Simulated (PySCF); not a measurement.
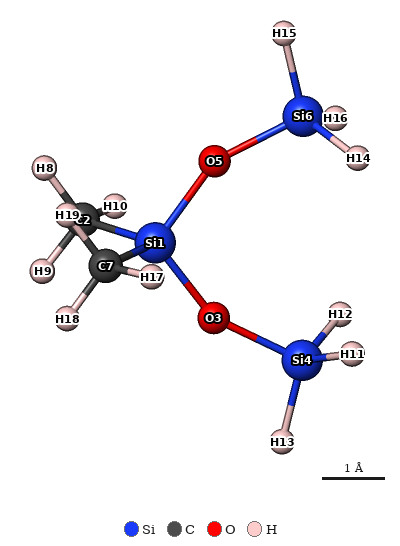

Figure 1. The input geometry (ball-and-stick view, seen at a tilt; atoms are numbered from 1 in the order of the input).

Run report: C2H12O2Si3, geometry relaxation

- system: C2H12O2Si3
- method: PBE0-D3(BJ)/def2-SVP geometry optimisation, gas phase (PySCF 2.14.0)

Input
```
{"job": {"xc": "PBE0", "basis": "def2-SVP", "d3": "d3bj", "grid": 2, "kind": "geom", "shake": 0.01}, "charge": 0, "multiplicity": 1}
Si     0.076631    -0.380578     0.643230
C     -1.180747    -1.694730     1.174376
O      0.711550    -0.826289    -0.774309
Si     1.070068    -0.596180    -2.341952
O     -0.767335     1.022920     0.385907
Si    -1.296751     2.219676    -0.572223
C      1.453699    -0.010935     1.880739
H     -1.655977    -1.409214     2.096165
H     -0.678254    -2.634859     1.357444
H     -1.944424    -1.845709     0.432847
H      1.794167     0.635058    -2.495100
H     -0.224549    -0.523194    -3.060603
H      1.785728    -1.773417    -2.702661
H     -0.160275     2.885870    -1.175430
H     -2.022163     3.076704     0.351129
H     -2.166457     1.655470    -1.587981
H      2.116305     0.774277     1.512794
H      2.026305    -0.894105     2.069445
H      1.041558     0.317048     2.834389
```

The first line tells a small driver script what to run in PySCF; the rest is the geometry in Å.

Hardware: 1 CPU thread, shared host.

Launch command:
```bash
OMP_NUM_THREADS=1 python <driver script> task.json out
```

Log
```
step   0  E = -1101.46285679  max force = 0.025148
step   1  E = -1101.47679684  max force = 0.004442
step   2  E = -1101.47706240  max force = 0.001238
step   3  E = -1101.47710436  max force = 0.001026
step   4  E = -1101.47717878  max force = 0.001414
step   5  E = -1101.47732191  max force = 0.003891
step   6  E = -1101.47741442  max force = 0.002466
step   7  E = -1101.47757990  max force = 0.000548
step   8  E = -1101.47760423  max force = 0.000675
step   9  E = -1101.47761937  max force = 0.000717
step  10  E = -1101.47762580  max force = 0.000472
step  11  E = -1101.47763097  max force = 0.000432
optimisation converged
```

Trajectory as extended XYZ (Å, eV, eV/Å), 12 frames, from step=0 to step=11
```
19
Properties=species:S:1:pos:R:3:forces:R:3 step=0 energy=-29972.33098
Si    0.0766   -0.3806    0.6432   -0.8126   0.2479   1.2785
C    -1.1807   -1.6947    1.1744    1.2932   0.7623  -0.0422
O     0.7116   -0.8263   -0.7743    0.4617  -0.5086   0.1421
Si    1.0701   -0.5962   -2.3420   -1.2290  -0.0441   0.1382
O    -0.7673    1.0229    0.3859    0.4537  -0.8212   0.6907
Si   -1.2968    2.2197   -0.5722   -0.1182  -0.1969   0.4922
C     1.4537   -0.0109    1.8807   -1.0772   0.2740  -0.5582
H    -1.6560   -1.4092    2.0962   -0.4356   0.3081   0.7729
H    -0.6783   -2.6349    1.3574    0.2983  -0.6624   0.0377
H    -1.9444   -1.8457    0.4329   -0.5528  -0.0551  -0.7074
H     1.7942    0.6351   -2.4951    0.7019   0.9166  -0.3246
H    -0.2245   -0.5232   -3.0606   -0.0959   0.0839  -0.3996
H     1.7857   -1.7734   -2.7027    0.8735  -0.9613  -0.7382
H    -0.1603    2.8859   -1.1754    0.6007   0.5800  -0.5022
H    -2.0222    3.0767    0.3511   -0.4766   0.7728   0.1458
H    -2.1665    1.6555   -1.5880   -0.5541  -0.1183  -0.7246
H     2.1163    0.7743    1.5128    0.1642   0.1930  -0.1865
H     2.0263   -0.8941    2.0694    0.7162  -0.9353   0.1643
H     1.0416    0.3170    2.8344   -0.2113   0.1646   0.3209
19
Properties=species:S:1:pos:R:3:forces:R:3 step=1 energy=-29972.71031
Si    0.0526   -0.3786    0.6628    0.0091  -0.0812   0.1810
C    -1.1242   -1.6942    1.2643   -0.0101   0.0437  -0.0786
O     0.7111   -0.8603   -0.7810    0.0582  -0.0665  -0.0982
Si    1.0732   -0.6417   -2.3799   -0.2284   0.0958   0.1628
O    -0.7908    1.0292    0.4173   -0.0751   0.1228  -0.0234
Si   -1.3481    2.2599   -0.5377    0.0417  -0.1045   0.0707
C     1.4206   -0.0567    1.8886   -0.0207   0.0434  -0.0653
H    -1.6015   -1.3973    2.2105   -0.0075   0.0628  -0.0060
H    -0.6042   -2.6479    1.4424    0.0403   0.0036  -0.0544
H    -1.9183   -1.8696    0.5219   -0.0028  -0.0179   0.0132
H     1.8622    0.6040   -2.5739    0.0681   0.1314  -0.0052
H    -0.1822   -0.5387   -3.1871    0.0113  -0.0038   0.0093
H     1.8723   -1.7871   -2.8682    0.0956  -0.1925  -0.0329
H    -0.2118    2.9705   -1.1925    0.0621   0.0206  -0.0246
H    -2.1067    3.2348    0.2971    0.0071  -0.0256   0.0414
H    -2.2504    1.7346   -1.6035   -0.0303  -0.0369  -0.0287
H     2.0993    0.7270    1.5180    0.0115  -0.0040   0.0110
H     2.0136   -0.9655    2.0734    0.0018  -0.0182  -0.0508
H     1.0118    0.2758    2.8554   -0.0321   0.0271  -0.0212
19
Properties=species:S:1:pos:R:3:forces:R:3 step=2 energy=-29972.71754
Si    0.0516   -0.3804    0.6680    0.0024  -0.0027   0.0425
C    -1.1289   -1.6897    1.2567   -0.0261  -0.0122  -0.0091
O     0.7098   -0.8645   -0.7747    0.0395  -0.0637  -0.0522
Si    1.0715   -0.6374   -2.3693   -0.0219   0.0257   0.0442
O    -0.7911    1.0272    0.4229   -0.0373   0.0607   0.0170
Si   -1.3461    2.2500   -0.5371    0.0118  -0.0309   0.0100
C     1.4220   -0.0506    1.8810    0.0118   0.0183   0.0016
H    -1.6070   -1.3878    2.2014   -0.0011   0.0089  -0.0054
H    -0.6059   -2.6431    1.4286    0.0050   0.0016  -0.0132
H    -1.9220   -1.8637    0.5129    0.0074   0.0012   0.0039
H     1.8764    0.6085   -2.5548    0.0009   0.0074  -0.0027
H    -0.1820   -0.5201   -3.1758    0.0043   0.0041  -0.0052
H     1.8618   -1.8030   -2.8565    0.0023  -0.0177  -0.0041
H    -0.2063    2.9541   -1.2010    0.0013  -0.0018  -0.0077
H    -2.0956    3.2240    0.3072    0.0015   0.0004   0.0031
H    -2.2581    1.7164   -1.5944    0.0012   0.0008  -0.0044
H     2.0993    0.7322    1.5058   -0.0051  -0.0060  -0.0025
H     2.0157   -0.9602    2.0604    0.0024  -0.0006  -0.0110
H     1.0134    0.2862    2.8464   -0.0004   0.0065  -0.0047
19
Properties=species:S:1:pos:R:3:forces:R:3 step=3 energy=-29972.71868
Si    0.0506   -0.3820    0.6724   -0.0051   0.0194  -0.0044
C    -1.1335   -1.6898    1.2560   -0.0038  -0.0072   0.0064
O     0.7090   -0.8694   -0.7703    0.0144  -0.0527  -0.0087
Si    1.0727   -0.6324   -2.3619    0.0203   0.0141  -0.0029
O    -0.7919    1.0268    0.4273   -0.0082   0.0150   0.0339
Si   -1.3467    2.2425   -0.5398   -0.0017  -0.0043  -0.0162
C     1.4249   -0.0478    1.8789    0.0003   0.0007   0.0111
H    -1.6128   -1.3873    2.1999   -0.0003  -0.0052  -0.0012
H    -0.6109   -2.6439    1.4248   -0.0034  -0.0001   0.0003
H    -1.9248   -1.8609    0.5102    0.0036   0.0062  -0.0045
H     1.8946    0.6052   -2.5367   -0.0058  -0.0118  -0.0014
H    -0.1779   -0.4901   -3.1687   -0.0014   0.0042  -0.0033
H     1.8464   -1.8073   -2.8589   -0.0119   0.0135   0.0022
H    -0.2077    2.9340   -1.2194   -0.0047  -0.0030  -0.0026
H    -2.0849    3.2273    0.3020    0.0020   0.0029  -0.0032
H    -2.2684    1.7035   -1.5865    0.0021   0.0053   0.0013
H     2.0996    0.7340    1.4977   -0.0044   0.0002  -0.0084
H     2.0202   -0.9568    2.0563    0.0015   0.0026   0.0008
H     1.0200    0.2925    2.8445    0.0064   0.0003   0.0008
19
Properties=species:S:1:pos:R:3:forces:R:3 step=4 energy=-29972.72070
Si    0.0483   -0.3860    0.6824   -0.0109   0.0448  -0.0727
C    -1.1430   -1.6897    1.2590    0.0297   0.0005   0.0222
O     0.7059   -0.8821   -0.7603   -0.0313  -0.0292   0.0589
Si    1.0781   -0.6149   -2.3440    0.0611   0.0063  -0.0677
O    -0.7924    1.0258    0.4367    0.0375  -0.0469   0.0502
Si   -1.3501    2.2207   -0.5526   -0.0239   0.0298  -0.0539
C     1.4311   -0.0443    1.8761   -0.0156  -0.0195   0.0186
H    -1.6249   -1.3878    2.2016    0.0000  -0.0200   0.0044
H    -0.6238   -2.6466    1.4222   -0.0138  -0.0027   0.0165
H    -1.9307   -1.8528    0.5081   -0.0045   0.0083  -0.0115
H     1.9539    0.5907   -2.4859   -0.0084  -0.0294   0.0011
H    -0.1632   -0.3924   -3.1471   -0.0082   0.0037   0.0038
H     1.7969   -1.8115   -2.8754   -0.0205   0.0411   0.0104
H    -0.2173    2.8711   -1.2824   -0.0070  -0.0046   0.0052
H    -2.0502    3.2420    0.2783    0.0033   0.0046  -0.0077
H    -2.3057    1.6682   -1.5617    0.0008   0.0074   0.0103
H     2.0995    0.7349    1.4793   -0.0003   0.0073  -0.0095
H     2.0298   -0.9515    2.0507    0.0002   0.0055   0.0148
H     1.0366    0.3044    2.8429    0.0120  -0.0070   0.0066
19
Properties=species:S:1:pos:R:3:forces:R:3 step=5 energy=-29972.72460
Si    0.0410   -0.3960    0.7075   -0.0188   0.0807  -0.1983
C    -1.1709   -1.6842    1.2728    0.0966   0.0112   0.0444
O     0.6895   -0.9180   -0.7370   -0.1370   0.0375   0.1963
Si    1.1060   -0.5542   -2.2885    0.1251  -0.0064  -0.2001
O    -0.7897    1.0262    0.4588    0.1346  -0.1640   0.0671
Si   -1.3707    2.1484   -0.5977   -0.0690   0.0896  -0.1329
C     1.4489   -0.0402    1.8653   -0.0455  -0.0515   0.0282
H    -1.6564   -1.3830    2.2133    0.0006  -0.0433   0.0161
H    -0.6655   -2.6506    1.4219   -0.0317  -0.0089   0.0472
H    -1.9513   -1.8231    0.5103   -0.0228   0.0072  -0.0193
H     2.1599    0.5102   -2.3232   -0.0185  -0.0557   0.0037
H    -0.0773   -0.0579   -3.0574   -0.0184  -0.0063   0.0193
H     1.6257   -1.7951   -2.9429   -0.0173   0.0857   0.0324
H    -0.2790    2.6420   -1.4961   -0.0096   0.0004   0.0296
H    -1.9256    3.2915    0.1826    0.0036   0.0056  -0.0146
H    -2.4485    1.5650   -1.4558    0.0002   0.0103   0.0257
H     2.1014    0.7288    1.4253    0.0120   0.0200  -0.0033
H     2.0541   -0.9442    2.0331   -0.0024   0.0081   0.0410
H     1.0870    0.3326    2.8354    0.0183  -0.0204   0.0176
19
Properties=species:S:1:pos:R:3:forces:R:3 step=6 energy=-29972.72712
Si    0.0430   -0.3930    0.6998   -0.0089   0.0497  -0.1268
C    -1.1614   -1.6860    1.2730    0.0607   0.0097   0.0254
O     0.6923   -0.9084   -0.7442   -0.0875   0.0168   0.1169
Si    1.1001   -0.5655   -2.3046    0.0794   0.0020  -0.1122
O    -0.7889    1.0265    0.4503    0.0861  -0.0954   0.0432
Si   -1.3666    2.1652   -0.5928   -0.0475   0.0484  -0.0773
C     1.4425   -0.0434    1.8713   -0.0303  -0.0300   0.0136
H    -1.6448   -1.3851    2.2147    0.0001  -0.0249   0.0108
H    -0.6531   -2.6500    1.4279   -0.0177  -0.0043   0.0277
H    -1.9453   -1.8326    0.5150   -0.0145   0.0034  -0.0099
H     2.1216    0.5273   -2.3603   -0.0081  -0.0348   0.0024
H    -0.0995   -0.1235   -3.0808   -0.0133   0.0010   0.0125
H     1.6595   -1.8000   -2.9328   -0.0129   0.0485   0.0172
H    -0.2656    2.6920   -1.4590   -0.0027  -0.0034   0.0128
H    -1.9486    3.2856    0.2005    0.0039   0.0042  -0.0091
H    -2.4235    1.5872   -1.4792   -0.0009   0.0064   0.0175
H     2.1015    0.7282    1.4452    0.0078   0.0114   0.0001
H     2.0447   -0.9486    2.0433   -0.0025   0.0039   0.0246
H     1.0707    0.3222    2.8405    0.0087  -0.0125   0.0107
19
Properties=species:S:1:pos:R:3:forces:R:3 step=7 energy=-29972.73162
Si    0.0422   -0.3912    0.6963    0.0092  -0.0103  -0.0151
C    -1.1582   -1.6821    1.2858    0.0059   0.0065  -0.0093
O     0.6824   -0.9098   -0.7488   -0.0282   0.0084   0.0015
Si    1.1142   -0.5429   -2.3012   -0.0021   0.0074   0.0159
O    -0.7814    1.0303    0.4417    0.0209   0.0053  -0.0105
Si   -1.3787    2.1477   -0.6190   -0.0108  -0.0086   0.0125
C     1.4389   -0.0518    1.8763   -0.0052   0.0084  -0.0133
H    -1.6357   -1.3805    2.2304    0.0011   0.0072   0.0035
H    -0.6542   -2.6476    1.4460    0.0062   0.0030  -0.0016
H    -1.9488   -1.8312    0.5341   -0.0039  -0.0066   0.0092
H     2.2002    0.4837   -2.3222    0.0077   0.0041   0.0005
H    -0.0607   -0.0069   -3.0558    0.0009  -0.0014  -0.0001
H     1.5999   -1.7834   -2.9684    0.0035  -0.0153  -0.0049
H    -0.3024    2.6148   -1.5462    0.0045   0.0014  -0.0028
H    -1.8965    3.3117    0.1555    0.0012   0.0006   0.0010
H    -2.4891    1.5670   -1.4335   -0.0015  -0.0021   0.0012
H     2.1060    0.7173    1.4568    0.0051  -0.0023   0.0125
H     2.0348   -0.9600    2.0546   -0.0040  -0.0046  -0.0001
H     1.0657    0.3131    2.8453   -0.0106  -0.0010   0.0000
19
Properties=species:S:1:pos:R:3:forces:R:3 step=8 energy=-29972.73228
Si    0.0423   -0.3886    0.6908    0.0081  -0.0203   0.0210
C    -1.1559   -1.6774    1.2881   -0.0153  -0.0023  -0.0113
O     0.6795   -0.9100   -0.7535   -0.0143   0.0089  -0.0279
Si    1.1234   -0.5445   -2.3035   -0.0085  -0.0003   0.0347
O    -0.7785    1.0338    0.4365    0.0080   0.0286  -0.0259
Si   -1.3863    2.1483   -0.6220   -0.0013  -0.0177   0.0286
C     1.4353   -0.0541    1.8762    0.0087   0.0158  -0.0099
H    -1.6288   -1.3726    2.2342    0.0029   0.0100  -0.0006
H    -0.6506   -2.6418    1.4509    0.0079   0.0026  -0.0059
H    -1.9508   -1.8311    0.5419   -0.0004  -0.0066   0.0093
H     2.2304    0.4594   -2.3165    0.0056   0.0087   0.0002
H    -0.0393    0.0173   -3.0580    0.0037  -0.0014  -0.0023
H     1.5867   -1.7913   -2.9746    0.0028  -0.0175  -0.0062
H    -0.3221    2.6024   -1.5692    0.0024   0.0010  -0.0043
H    -1.8833    3.3211    0.1528    0.0004  -0.0001   0.0018
H    -2.5144    1.5691   -1.4125   -0.0008  -0.0025  -0.0042
H     2.1087    0.7137    1.4645    0.0031  -0.0039   0.0102
H     2.0262   -0.9650    2.0576   -0.0029  -0.0039  -0.0039
H     1.0563    0.3092    2.8438   -0.0099   0.0008  -0.0033
19
Properties=species:S:1:pos:R:3:forces:R:3 step=9 energy=-29972.73269
Si    0.0422   -0.3853    0.6846    0.0019  -0.0176   0.0368
C    -1.1552   -1.6717    1.2885   -0.0172  -0.0052  -0.0075
O     0.6772   -0.9102   -0.7585   -0.0108   0.0070  -0.0337
Si    1.1332   -0.5538   -2.3069    0.0017  -0.0069   0.0276
O    -0.7756    1.0384    0.4307    0.0081   0.0288  -0.0259
Si   -1.3936    2.1539   -0.6203   -0.0011  -0.0162   0.0232
C     1.4319   -0.0544    1.8747    0.0109   0.0106  -0.0033
H    -1.6228   -1.3621    2.2358    0.0025   0.0053  -0.0012
H    -0.6473   -2.6343    1.4538    0.0042   0.0010  -0.0037
H    -1.9546   -1.8311    0.5484    0.0025  -0.0014   0.0033
H     2.2545    0.4346   -2.3163    0.0002   0.0052  -0.0004
H    -0.0178    0.0219   -3.0685    0.0019   0.0002  -0.0022
H     1.5826   -1.8091   -2.9731    0.0002  -0.0067  -0.0023
H    -0.3402    2.6049   -1.5813    0.0005  -0.0005  -0.0034
H    -1.8772    3.3285    0.1603   -0.0003  -0.0002   0.0006
H    -2.5335    1.5771   -1.3956    0.0007  -0.0006  -0.0052
H     2.1122    0.7118    1.4719   -0.0011  -0.0026   0.0018
H     2.0171   -0.9684    2.0592   -0.0008  -0.0015  -0.0025
H     1.0454    0.3074    2.8400   -0.0039   0.0013  -0.0021
19
Properties=species:S:1:pos:R:3:forces:R:3 step=10 energy=-29972.73287
Si    0.0412   -0.3835    0.6826   -0.0023  -0.0074   0.0243
C    -1.1585   -1.6665    1.2894   -0.0042  -0.0022  -0.0009
O     0.6735   -0.9123   -0.7602   -0.0169   0.0047  -0.0180
Si    1.1417   -0.5602   -2.3053    0.0118  -0.0077   0.0071
O    -0.7729    1.0423    0.4273    0.0163   0.0116  -0.0136
Si   -1.3986    2.1551   -0.6210   -0.0056  -0.0055   0.0064
C     1.4313   -0.0537    1.8724    0.0023   0.0002   0.0023
H    -1.6226   -1.3534    2.2372    0.0004  -0.0010   0.0002
H    -0.6501   -2.6288    1.4554   -0.0009   0.0000   0.0007
H    -1.9600   -1.8276    0.5522    0.0022   0.0029  -0.0022
H     2.2783    0.4111   -2.3078   -0.0026   0.0000  -0.0005
H     0.0039    0.0350   -3.0716    0.0001  -0.0013  -0.0012
H     1.5739   -1.8219   -2.9720   -0.0001   0.0030   0.0017
H    -0.3551    2.5979   -1.5966   -0.0008   0.0005   0.0004
H    -1.8687    3.3348    0.1603   -0.0012  -0.0001  -0.0007
H    -2.5496    1.5793   -1.3810    0.0016   0.0005  -0.0028
H     2.1150    0.7104    1.4714   -0.0028   0.0001  -0.0043
H     2.0132   -0.9695    2.0588    0.0004   0.0009   0.0007
H     1.0426    0.3097    2.8362    0.0022   0.0008   0.0004
19
Properties=species:S:1:pos:R:3:forces:R:3 step=11 energy=-29972.73301
Si    0.0397   -0.3814    0.6814   -0.0035   0.0026   0.0061
C    -1.1629   -1.6605    1.2903    0.0071   0.0004   0.0057
O     0.6695   -0.9143   -0.7611   -0.0222   0.0003  -0.0018
Si    1.1490   -0.5708   -2.3040    0.0176  -0.0038  -0.0073
O    -0.7699    1.0465    0.4234    0.0222  -0.0026   0.0008
Si   -1.4016    2.1589   -0.6206   -0.0107   0.0021  -0.0082
C     1.4311   -0.0525    1.8700   -0.0057  -0.0076   0.0073
H    -1.6245   -1.3443    2.2384   -0.0021  -0.0051   0.0002
H    -0.6553   -2.6231    1.4571   -0.0048  -0.0006   0.0028
H    -1.9656   -1.8218    0.5547    0.0005   0.0049  -0.0054
H     2.2944    0.3905   -2.3031   -0.0031  -0.0034  -0.0005
H     0.0216    0.0330   -3.0789   -0.0019  -0.0015   0.0005
H     1.5728   -1.8385   -2.9653    0.0005   0.0072   0.0034
H    -0.3646    2.6013   -1.6034    0.0000   0.0006   0.0024
H    -1.8666    3.3388    0.1634   -0.0014  -0.0001  -0.0016
H    -2.5572    1.5835   -1.3742    0.0018   0.0008  -0.0002
H     2.1170    0.7090    1.4684   -0.0023   0.0022  -0.0074
H     2.0100   -0.9698    2.0585    0.0015   0.0028   0.0020
H     1.0418    0.3135    2.8327    0.0065   0.0008   0.0012
```

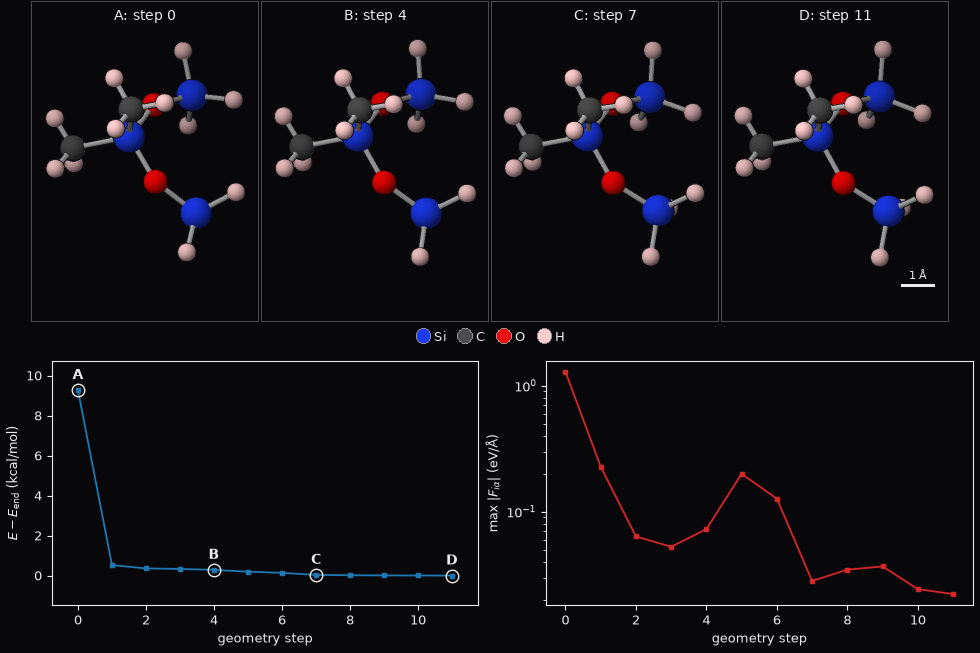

Figure 2. Frames of the relaxation (ball-and-stick view, seen at a tilt) above the curves, on which the letters mark them (steps are counted from 0).

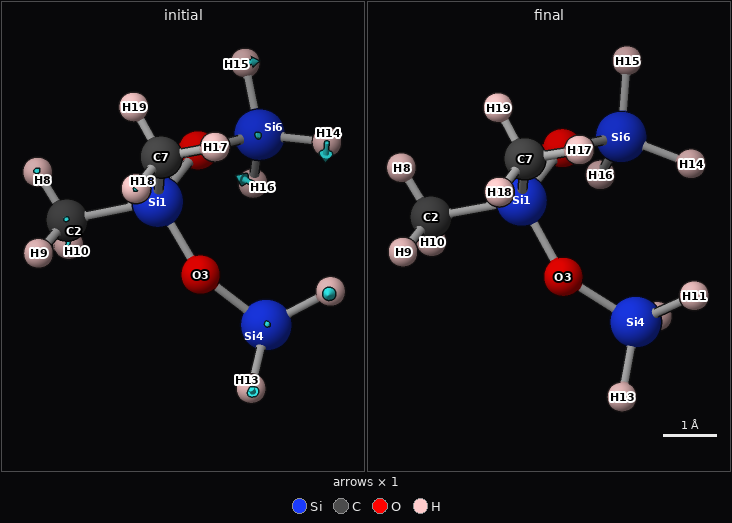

Figure 3. Before (left) and after (right) the relaxation, at one scale (ball-and-stick view, seen at a tilt). The teal arrows give the displacements, at true length. The largest move after the best rigid fit is that of H12, 0.65 Å. Largest moves by element: H 0.65 Å, Si 0.15 Å, C 0.09 Å, O 0.08 Å. Distances before and after: Si4–H13 1.424 → 1.491 Å, Si4–H11 1.437 → 1.495 Å, Si6–H14 1.449 → 1.496 Å, Si1–O3 1.616 → 1.662 Å. Among the angles that change: H11–Si4–H13 115.4° → 109.2°, O5–Si6–H15 102.9° → 108.7°, O3–Si4–H13 103.8° → 108.7°. After 11 geometry steps the energy has fallen by 9.27 kcal/mol. Largest force component: 1.3 eV/Å at the start, 0.022 eV/Å at the end. (Atoms are counted from 1 in the order of the input.)

Results in brief

- outcome: converged
- total energy: −1101.477631 hartree
- dipole moment: 0.57 D
- point group: C1
- wall time: 5.5 min
- peak memory: 0.85 GiB

Hardware: one thread of Intel Xeon Platinum 8259CL. The machine was shared with other jobs.
